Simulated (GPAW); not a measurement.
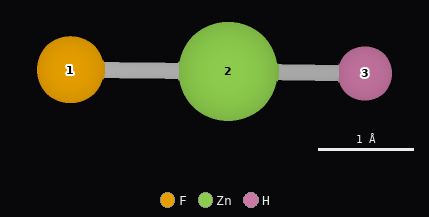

Figure 1. The structure as given in the input (ball-and-stick view, seen at a tilt; atoms are numbered from 1 in the order of the input). Sticks mark near contacts. Bond lengths as drawn: F–Zn 1.67 Å and H–Zn 1.45 Å.

# Property calculation, with input and output: ZnHF

- system: ZnHF
- method: PBE/dzp, scalar-relativistic datasets (GPAW 26.7.0)

The geometry comes from this level: GFN2-xTB.

**Input (mol.py)**
```python
import numpy as np
from ase import Atoms
from ase.units import Debye
from gpaw import GPAW

mol = Atoms(["F", "Zn", "H"],
    positions=[[ -1.269770,   0.743230,  -0.610620],
               [  0.059230,  -0.032330,   0.028750],
               [  1.210540,  -0.710900,   0.581870]])
mol.center(vacuum=4.5)

dft = GPAW(mode="lcao", basis="dzp", h=0.18, xc="PBE", maxiter=150, txt="-")
mol.calc = dft

energy = mol.get_potential_energy()
print(f"Energy                  {energy:.5f} eV")
forces = mol.get_forces()
print("Forces (eV/Ang)")
for symbol, f in zip(mol.symbols, forces):
    print(f'{symbol:2} {f[0]:9.4f} {f[1]:9.4f} {f[2]:9.4f}')
dipole = mol.get_dipole_moment() / Debye
print(f"Dipole: {np.linalg.norm(dipole):.3f} D")
homo, lumo = dft.get_homo_lumo()
print(f"HOMO = {homo:.3f} eV")
print(f"LUMO = {lumo:.3f} eV")
print(f"Gap = {lumo - homo:.3f} eV")
```

Run as:
```bash
python3 -u mol.py | tee mol.out
```

**Log**
```
__  _  _
 | _ |_)|_||  |
 |__||  | ||/\| - 26.7.0

units:  Angstrom and eV
cores:  1
OpenMP: False

Versions:
  Python: 3.12.14
  ASE:    3.29.0
  Numpy:  2.5.5
  Scipy:  1.18.1
  Libxc:  7.0.0

        _gpaw.cpython-312-x86_64-linux-gnu.so

Input parameters:
  mode=LCAO(),
  basis={'default': 'dzp'},
  h=0.18,
  maxiter=150,
  xc=XC(name='PBE')
       .---------------------------.
      /|                           |
     / |                           |
    /  |                           |
   /   |                           |
  /    |                           |
 *     |                           |
 |     |                           |
 |     |                           |
 |     |          Zn H             |
 |     |       F                   |
 |     |                           |
 |     |                           |
 |     .---------------------------.
 |    /                           /
 |   /                           /
 |  /                           /
 | /                           /
 |/                           /
 *---------------------------*

Atoms  # Å, Bohr magnetons
|   | symbol |        x |        y |        z |    initial magnetic moments |
|---|--------|----------|----------|----------|-----------------------------|
| 0 |      F | 4.500000 | 5.954130 | 4.500000 | ( 0.0000,  0.0000,  0.0000) |
| 1 |     Zn | 5.829000 | 5.178570 | 5.139370 | ( 0.0000,  0.0000,  0.0000) |
| 2 |      H | 6.980310 | 4.500000 | 5.692490 | ( 0.0000,  0.0000,  0.0000) |

Unit cell  # Å
| periodic |         x |         y |         z |   lengths |    angles |
|----------|-----------|-----------|-----------|-----------|-----------|
|       no | 11.480310 |  0.000000 |  0.000000 | 11.480310 | 90.000000 |
|       no |  0.000000 | 10.454130 |  0.000000 | 10.454130 | 90.000000 |
|       no |  0.000000 |  0.000000 | 10.192490 | 10.192490 | 90.000000 |

Number of symmetries: 1
Symmetry operations  # r_c * U_cc + t_c -> r_c
|   | kind |            matrix            |
|---|------|------------------------------|
| 0 |  E   |  1, 0, 0,  0, 1, 0,  0, 0, 1 |

BZ-sampling:
  Number of BZ points: 1
  Number of IBZ points: 1

  Monkhorst-Pack size: [1, 1, 1]
  Monkhorst-Pack shift: [0, 0, 0]

K-points  # in reciprocal-cell coordinates
|   |                                coordinates |     weight |
|---|--------------------------------------------|------------|
| 0 | (  0.00000000,   0.00000000,   0.00000000) | 1.00000000 |

basis functions: 39
Spin-components: 1 (collinear spins)
Bands:           14
Projectors:      14
Spin-degeneracy: 2
Datatype:        <class 'float'>

  Storage: CPU
  Wave functions: 4_368 bytes (4_368 per core)

Parallelization:
  kpt:    1
  domain: 1
  band:   1

Density:
  Valence electrons: 20.0
  Components: 1
  Grid points: [64 60 56]
  Charge: 0.0  # |e|

Potential:
  Grid points: [64 60 56]

species:
  F:
    name:    Fluorine
    Z:       9.0
    valence: 7
    core:    2
    charge:  0.0  # [|e|]
    file:    F.PBE.gz
    compensation charges:
      type: gauss
      rc: 0.20  # [Å]
      lmax: 2
    cutoffs:
      filter: 1.14  # [Å]
      core: 0.74  # [Å]
    projectors
    | kind |    occ | energy [eV] | rcut [Å] |
    |------|--------|-------------|----------|
    |   2s |  2.000 |     -29.898 |    0.635 |
    |   2p |  5.000 |     -11.110 |    0.635 |
    |    s |        |      -2.687 |    0.635 |
    |    p |        |      16.102 |    0.635 |
    |    d |        |       0.000 |    0.635 |

    LCAO basis set for F:
      Name: dzp
      File: F.dzp.basis.gz
      Number of radial functions: 5
      Number of spherical harmonics: 13
        l=0, rc=3.8594 Bohr: 2s-sz confined orbital
        l=1, rc=4.8750 Bohr: 2p-sz confined orbital
        l=0, rc=2.0156 Bohr: 2s-dz split-valence wave
        l=1, rc=2.6094 Bohr: 2p-dz split-valence wave
        l=2, rc=4.8750 Bohr: d-type Gaussian polarization
      Number of RI-basis functions 0

  Zn:
    name:    Zinc
    Z:       30.0
    valence: 12
    core:    18
    charge:  0.0  # [|e|]
    file:    Zn.PBE.gz
    compensation charges:
      type: gauss
      rc: 0.37  # [Å]
      lmax: 2
    cutoffs:
      filter: 2.14  # [Å]
      core: 2.28  # [Å]
    projectors
    | kind |    occ | energy [eV] | rcut [Å] |
    |------|--------|-------------|----------|
    |   4s |  2.000 |      -5.977 |    1.286 |
    |   4p |  0.000 |      -1.117 |    1.270 |
    |   3d | 10.000 |     -10.142 |    1.180 |
    |    s |        |      21.234 |    1.286 |
    |    p |        |      26.095 |    1.270 |
    |    d |        |      17.070 |    1.180 |

    LCAO basis set for Zn:
      Name: dzp
      File: Zn.dzp.basis.gz
      Number of radial functions: 7
      Number of spherical harmonics: 21
        l=0, rc=8.1562 Bohr: 4s-sz confined orbital
        l=1, rc=12.4062 Bohr: 4p-sz confined orbital
        l=2, rc=4.3594 Bohr: 3d-sz confined orbital
        l=0, rc=4.7188 Bohr: 4s-dz split-valence wave
        l=1, rc=7.4844 Bohr: 4p-dz split-valence wave
        l=2, rc=2.8125 Bohr: 3d-dz split-valence wave
        l=1, rc=8.1562 Bohr: p-type Gaussian polarization
      Number of RI-basis functions 0

  H:
    name:    Hydrogen
    Z:       1.0
    valence: 1
    core:    0
    charge:  0.0  # [|e|]
    file:    H.PBE.gz
    compensation charges:
      type: gauss
      rc: 0.15  # [Å]
      lmax: 2
    cutoffs:
      filter: 0.85  # [Å]
      core: 0.53  # [Å]
    projectors
    | kind |    occ | energy [eV] | rcut [Å] |
    |------|--------|-------------|----------|
    |   1s |  1.000 |      -6.494 |    0.476 |
    |    s |        |      20.717 |    0.476 |
    |    p |        |       0.000 |    0.476 |

    LCAO basis set for H:
      Name: dzp
      File: H.dzp.basis.gz
      Number of radial functions: 3
      Number of spherical harmonics: 5
        l=0, rc=6.4219 Bohr: 1s-sz confined orbital
        l=0, rc=3.6094 Bohr: 1s-dz split-valence wave
        l=1, rc=6.4219 Bohr: p-type Gaussian polarization
      Number of RI-basis functions 0

Reference energy: -51587.897600  # eV

eigensolver:
  <gpaw.new.lcao.eigensolver.LCAOEigensolver object at 0x7091391bda90>
density mixing:
  MSR1-Mixer
  Pratt-step length: 0.05
  Maximum mixing coefficient: 0.75
  Old densities: 10
  SVD Regularization: 0.005
  Good broyden scale: 1.0
  Trust region scale: 1.0
  Backstep threshold: 4.0
  History deletion threshold: 6.0
  Fourier metric: weight=20.0, sigma=0.015

occupation numbers:
  # Zero width

FastPoissonSolver using
    Stencil: 6*3+1=19 point O(h^6) finite-difference Laplacian
    FFT axes: []
    FST axes: [np.int64(2), np.int64(1), np.int64(0)]

xc functional:
  name: PBE with 2 nearest neighbor stencil
interpolation: tri-quintic # 5. degree polynomial

       .---------------------------.
      /|                           |
     / |                           |
    /  |                           |
   /   |                           |
  /    |                           |
 *     |                           |
 |     |                           |
 |     |                           |
 |     |          Zn H             |
 |     |       F                   |
 |     |                           |
 |     |                           |
 |     .---------------------------.
 |    /                           /
 |   /                           /
 |  /                           /
 | /                           /
 |/                           /
 *---------------------------*

Atoms  # Å, Bohr magnetons
|   | symbol |        x |        y |        z |    initial magnetic moments |
|---|--------|----------|----------|----------|-----------------------------|
| 0 |      F | 4.500000 | 5.954130 | 4.500000 | ( 0.0000,  0.0000,  0.0000) |
| 1 |     Zn | 5.829000 | 5.178570 | 5.139370 | ( 0.0000,  0.0000,  0.0000) |
| 2 |      H | 6.980310 | 4.500000 | 5.692490 | ( 0.0000,  0.0000,  0.0000) |

Unit cell  # Å
| periodic |         x |         y |         z |   lengths |    angles |
|----------|-----------|-----------|-----------|-----------|-----------|
|       no | 11.480310 |  0.000000 |  0.000000 | 11.480310 | 90.000000 |
|       no |  0.000000 | 10.454130 |  0.000000 | 10.454130 | 90.000000 |
|       no |  0.000000 |  0.000000 | 10.192490 | 10.192490 | 90.000000 |

Number of symmetries: 1
Symmetry operations  # r_c * U_cc + t_c -> r_c
|   | kind |            matrix            |
|---|------|------------------------------|
| 0 |  E   |  1, 0, 0,  0, 1, 0,  0, 0, 1 |

BZ-sampling:
  Number of BZ points: 1
  Number of IBZ points: 1

  Monkhorst-Pack size: [1, 1, 1]
  Monkhorst-Pack shift: [0, 0, 0]

K-points  # in reciprocal-cell coordinates
|   |                                coordinates |     weight |
|---|--------------------------------------------|------------|
| 0 | (  0.00000000,   0.00000000,   0.00000000) | 1.00000000 |

basis functions: 39
Spin-components: 1 (collinear spins)
Bands:           14
Projectors:      14
Spin-degeneracy: 2
Datatype:        <class 'float'>

  Storage: CPU
  Wave functions: 4_368 bytes (4_368 per core)

Parallelization:
  kpt:    1
  domain: 1
  band:   1

Density:
  Valence electrons: 20.0
  Components: 1
  Grid points: [64 60 56]
  Charge: 0.0  # |e|

Potential:
  Grid points: [64 60 56]

species:
  F:
    name:    Fluorine
    Z:       9.0
    valence: 7
    core:    2
    charge:  0.0  # [|e|]
    file:    F.PBE.gz
    compensation charges:
      type: gauss
      rc: 0.20  # [Å]
      lmax: 2
    cutoffs:
      filter: 1.14  # [Å]
      core: 0.74  # [Å]
    projectors
    | kind |    occ | energy [eV] | rcut [Å] |
    |------|--------|-------------|----------|
    |   2s |  2.000 |     -29.898 |    0.635 |
    |   2p |  5.000 |     -11.110 |    0.635 |
    |    s |        |      -2.687 |    0.635 |
    |    p |        |      16.102 |    0.635 |
    |    d |        |       0.000 |    0.635 |

    LCAO basis set for F:
      Name: dzp
      File: F.dzp.basis.gz
      Number of radial functions: 5
      Number of spherical harmonics: 13
        l=0, rc=3.8594 Bohr: 2s-sz confined orbital
        l=1, rc=4.8750 Bohr: 2p-sz confined orbital
        l=0, rc=2.0156 Bohr: 2s-dz split-valence wave
        l=1, rc=2.6094 Bohr: 2p-dz split-valence wave
        l=2, rc=4.8750 Bohr: d-type Gaussian polarization
      Number of RI-basis functions 0

  Zn:
    name:    Zinc
    Z:       30.0
    valence: 12
    core:    18
    charge:  0.0  # [|e|]
    file:    Zn.PBE.gz
    compensation charges:
      type: gauss
      rc: 0.37  # [Å]
      lmax: 2
    cutoffs:
      filter: 2.14  # [Å]
      core: 2.28  # [Å]
    projectors
    | kind |    occ | energy [eV] | rcut [Å] |
    |------|--------|-------------|----------|
    |   4s |  2.000 |      -5.977 |    1.286 |
    |   4p |  0.000 |      -1.117 |    1.270 |
    |   3d | 10.000 |     -10.142 |    1.180 |
    |    s |        |      21.234 |    1.286 |
    |    p |        |      26.095 |    1.270 |
    |    d |        |      17.070 |    1.180 |

    LCAO basis set for Zn:
      Name: dzp
      File: Zn.dzp.basis.gz
      Number of radial functions: 7
      Number of spherical harmonics: 21
        l=0, rc=8.1562 Bohr: 4s-sz confined orbital
        l=1, rc=12.4062 Bohr: 4p-sz confined orbital
        l=2, rc=4.3594 Bohr: 3d-sz confined orbital
        l=0, rc=4.7188 Bohr: 4s-dz split-valence wave
        l=1, rc=7.4844 Bohr: 4p-dz split-valence wave
        l=2, rc=2.8125 Bohr: 3d-dz split-valence wave
        l=1, rc=8.1562 Bohr: p-type Gaussian polarization
      Number of RI-basis functions 0

  H:
    name:    Hydrogen
    Z:       1.0
    valence: 1
    core:    0
    charge:  0.0  # [|e|]
    file:    H.PBE.gz
    compensation charges:
      type: gauss
      rc: 0.15  # [Å]
      lmax: 2
    cutoffs:
      filter: 0.85  # [Å]
      core: 0.53  # [Å]
    projectors
    | kind |    occ | energy [eV] | rcut [Å] |
    |------|--------|-------------|----------|
    |   1s |  1.000 |      -6.494 |    0.476 |
    |    s |        |      20.717 |    0.476 |
    |    p |        |       0.000 |    0.476 |

    LCAO basis set for H:
      Name: dzp
      File: H.dzp.basis.gz
      Number of radial functions: 3
      Number of spherical harmonics: 5
        l=0, rc=6.4219 Bohr: 1s-sz confined orbital
        l=0, rc=3.6094 Bohr: 1s-dz split-valence wave
        l=1, rc=6.4219 Bohr: p-type Gaussian polarization
      Number of RI-basis functions 0

Reference energy: -51587.897600  # eV

eigensolver:
  <gpaw.new.lcao.eigensolver.LCAOEigensolver object at 0x709136df6a20>
density mixing:
  MSR1-Mixer
  Pratt-step length: 0.05
  Maximum mixing coefficient: 0.75
  Old densities: 10
  SVD Regularization: 0.005
  Good broyden scale: 1.0
  Trust region scale: 1.0
  Backstep threshold: 4.0
  History deletion threshold: 6.0
  Fourier metric: weight=20.0, sigma=0.015

occupation numbers:
  # Zero width

FastPoissonSolver using
    Stencil: 6*3+1=19 point O(h^6) finite-difference Laplacian
    FFT axes: []
    FST axes: [np.int64(2), np.int64(1), np.int64(0)]

xc functional:
  name: PBE with 2 nearest neighbor stencil
interpolation: tri-quintic # 5. degree polynomial

Initialization done in: 7.160 s

convergence criteria:
- Maximum [total energy] change in last 3 cyles: 0.0005 eV / valence electron
- Maximum integral of absolute [dens]ity change: 0.0001 electrons / valence electron
- Maximum integral of absolute [eigenst]ate change: 4e-08 eV^2 / valence electron
maximum number of iterations: 150

SCF iterations
|iter     |     time |      energy | eigst |  dens |
|---------|----------|-------------|-------|-------|
|iter:   1| 00:00:07 |   -8.086776 |      c|       |
|iter:   2| 00:00:08 |   -7.894496 |      c| -1.10 |
|iter:   3| 00:00:08 |   -7.190825 |      c| -1.14 |
|iter:   4| 00:00:09 |   -7.177657 |      c| -1.65 |
|iter:   5| 00:00:10 |   -7.173244 |      c| -2.10 |
|iter:   6| 00:00:11 |   -7.173103c|      c| -2.49 |
|iter:   7| 00:00:11 |   -7.173094c|      c| -3.21 |
|iter:   8| 00:00:12 |   -7.173095c|      c| -3.62 |
|iter:   9| 00:00:13 |   -7.173094c|      c| -4.45c|

Converged in 9 steps
SCF loop duration: 6.063 s (0.674 s/step)
Energy contributions relative to reference atoms: (reference = -51587.897600)

Energy contributions:
  Kinetic:          16.347622
  Coulomb:         -13.650236
  Zero:              0.248902
  External:          0.000000
  Xc:              -10.119382
  Entropy:           0.000000
  Spinorbit:         0.000000
  ----------------------------
  Free energy:      -7.173094
  Extrapolated:     -7.173094

dipole moment: (0.242905, -0.140447, 0.117265)  # |e|*Ang

Fermi level: -4.416
Eigenvalues  # (at kpt = [0.000, 0.000, 0.000])
| band index |      eig [eV] | occ [0-2] |
|------------|---------------|-----------|
|          0 |       -27.580 |     2.000 |
|        ... |               |           |
|          2 |       -11.540 |     2.000 |
|          3 |       -11.540 |     2.000 |
|          4 |       -11.201 |     2.000 |
|          5 |       -11.201 |     2.000 |
|          6 |        -8.873 |     2.000 |
|          7 |        -8.216 |     2.000 |
|          8 |        -8.043 |     2.000 |
|          9 |        -8.042 |     2.000 |
|         10 |        -0.790 |     0.000 |
|         11 |        -0.788 |     0.000 |
|         12 |        -0.535 |     0.000 |
|         13 |         2.756 |     0.000 |

Gap: 7.252 eV
Transition (v -> c):
  (s=0, k=0, n=9, [0.00, 0.00, 0.00]) -> (s=0, k=0, n=10, [0.00, 0.00, 0.00])
No difference between direct/indirect transitions
vacuum-level: 0.000  # V
Energy                  -7.17309 eV

Forces  # eV/Ang
|        x |        y |        z |
|----------|----------|----------|
| -1.81743 |  1.14939 | -0.93104 |  # F    0
|  1.16817 | -0.68608 |  0.56387 |  # Zn   1
|  0.66067 | -0.38978 |  0.32301 |  # H    2

Force computation time: 0.145  # s
Forces (eV/Ang)
F    -1.8174    1.1494   -0.9310
Zn    1.1682   -0.6861    0.5639
H     0.6607   -0.3898    0.3230
Dipole: 1.461 D
HOMO = -8.042 eV
LUMO = -0.790 eV
Gap = 7.252 eV
```

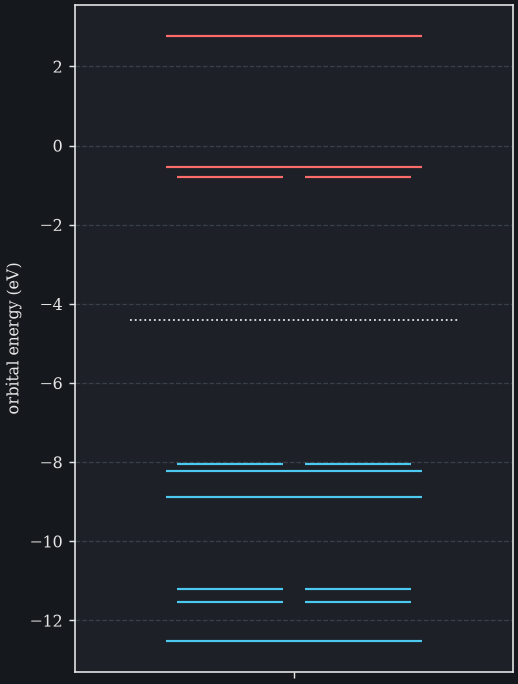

Figure 2. Orbital energies near the frontier; the dotted line parts filled from empty levels, and levels within 0.02 eV of each other stand side by side. Highest filled −8.04 eV, lowest empty −0.79 eV, 7.25 eV apart.

**Results in brief**

```json
{"quantity": "outcome", "value": "converged"}
{"quantity": "energy relative to the program's reference atoms", "value": "−7.1731 eV"}
{"quantity": "basis functions", "value": "39"}
{"quantity": "largest force", "value": "2.343 eV/Å"}
{"quantity": "HOMO", "value": "−8.04 eV"}
{"quantity": "LUMO", "value": "−0.79 eV"}
{"quantity": "dipole moment", "value": "1.46 D"}
{"quantity": "hardware", "value": "1 thread of Intel Xeon @ 2.90GHz (Ice Lake), 192 GiB of memory available, shared host"}
{"quantity": "wall time", "value": "15 s"}
{"quantity": "peak memory", "value": "0.54 GiB"}
```
